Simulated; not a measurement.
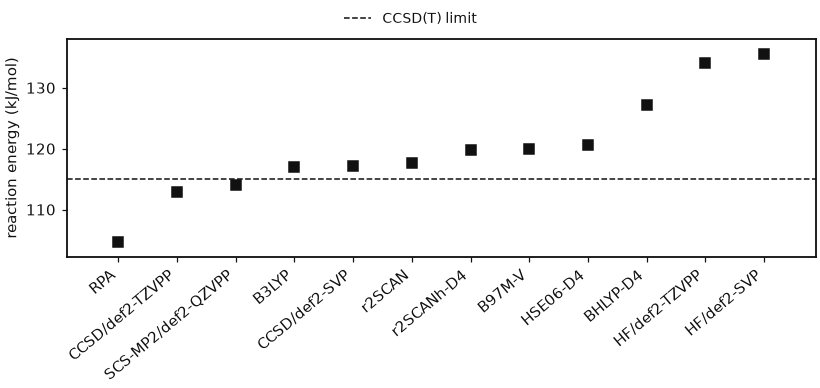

Electronic reaction energy of InBr₃ ([Br][In]([Br])[Br]) + NH₃ (N) → InNH₂Br₂ ([NH2][In]([Br])[Br]) + HBr (Br) (SMILES in brackets) at several levels (functionals in def2-TZVPP unless a basis is named), isolated molecules at PBE0-D4 triple-zeta geometries, minima by their frequencies, no zero-point or thermal terms. The line is frozen-core CCSD(T) at the basis limit (MP2 extrapolated from triple and quadruple zeta, plus CCSD(T) less MP2 in a smaller set). RPA holds a correlation term that converges slowly with the basis, so part of the distance to the limit is basis error. No dispersion term is added to B3LYP and r2SCAN. The distance of CCSD/def2-TZVPP, SCS-MP2/def2-QZVPP, CCSD/def2-SVP and HF/def2-SVP to the limit includes basis error. Core potentials past Kr. The limit lies 4.5 kJ/mol from CCSD(T)/def2-TZVPP, so the line itself is uncertain by a part of that.

### What range do the values span, the line included?

From 104.7 kJ/mol (RPA) to 135.6 kJ/mol (HF/def2-SVP).

### Give the values.

| level | kJ/mol | less CCSD(T) limit |
| --- | --- | --- |
| RPA | 104.7 | −10.4 |
| CCSD/def2-TZVPP | 112.9 | −2.2 |
| SCS-MP2/def2-QZVPP | 114.1 | −1.0 |
| B3LYP | 117.0 | 1.9 |
| CCSD/def2-SVP | 117.2 | 2.1 |
| r2SCAN | 117.7 | 2.6 |
| r2SCANh-D4 | 119.7 | 4.7 |
| B97M-V | 119.9 | 4.8 |
| HSE06-D4 | 120.6 | 5.5 |
| BHLYP-D4 | 127.1 | 12.1 |
| HF/def2-TZVPP | 134.0 | 19.0 |
| HF/def2-SVP | 135.6 | 20.5 |
| CCSD(T) limit | 115.1 | 0.0 |

Known limits of this run: no scalar relativity up to krypton; outer-core shells are correlated without core-valence functions, which makes the correlated values less sure; spin-orbit coupling is left out, and with In it can shift these values.
